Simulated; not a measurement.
**Ligand exchange: SiH2(CH3)2 + Ga(NH2)3 → SiH2(CH3)(NH2) + Ga(CH3)(NH2)2**

Species: SiH2(CH3)2 (dimethylsilane), singlet; Ga(NH2)3, singlet; SiH2(CH3)(NH2), singlet; Ga(CH3)(NH2)2, singlet. The partners trade CH3 for NH2: Si–CH3 and Ga–NH2 bonds give way to Si–NH2 and Ga–CH3.

Shapes, held fixed at every level: PBE0-D4/def2-TZVP. Flexible molecules stand in one conformer, not always the lowest. Programs: an electronic-structure code. Electronic energies: no zero-point or thermal term.

```
               level                    kind  ΔE (kJ/mol)  less CCSD(T)/def2-TZVPP
         HF/def2-SVP            Hartree–Fock         -7.6                     +3.4
       HF/def2-TZVPP            Hartree–Fock        -12.4                     -1.4
r2SCAN-D4/def2-TZVPP                meta-GGA        -12.1                     -1.1
 BHLYP-D4/def2-TZVPP           global hybrid        -14.5                     -3.5
  wB97X-V/def2-TZVPP  range-separated hybrid        -11.7                     -0.7
       CCSD/def2-SVP   coupled cluster or CI         -3.0                     +8.0
     CCSD/def2-TZVPP   coupled cluster or CI        -11.5                     -0.5
  CCSD(T)/def2-TZVPP   coupled cluster or CI        -11.0                      0.0
```

The highest level, CCSD(T)/def2-TZVPP, gives ΔE = -11.0 kJ/mol; the levels span -14.5 to -3.0. The column of differences is taken from that level and isn't an error. No measured value is set beside it here. Relativity is left out for Ga unless named. Correlated rows may include outer-core shells of Ga, which these sets cover unevenly.

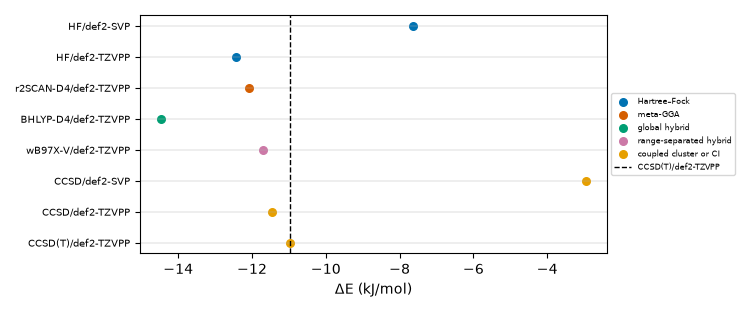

The values of the table, level by level.

Wall time of the runs with 10 to 11 atoms in the input: BHLYP-D4/def2-TZVPP single point (4 runs), 1.8 to 2.8 s each; CCSD(T)/def2-SVP single point (4 runs), 1.9 to 4.2 s each; r2SCAN-D4/def2-TZVPP single point (4 runs), 2.1 to 4.6 s each; wB97X-V/def2-TZVPP single point (4 runs), 4 to 8 s each; CCSD(T)/def2-TZVPP single point (4 runs), 34 to 73 s each; PBE0-D4/def2-TZVP vibrational analysis (3 runs), 81 to 96 s each. They ran on 2 to 4 threads (processor not recorded). This isn't a like-for-like benchmark. The program was a development build.
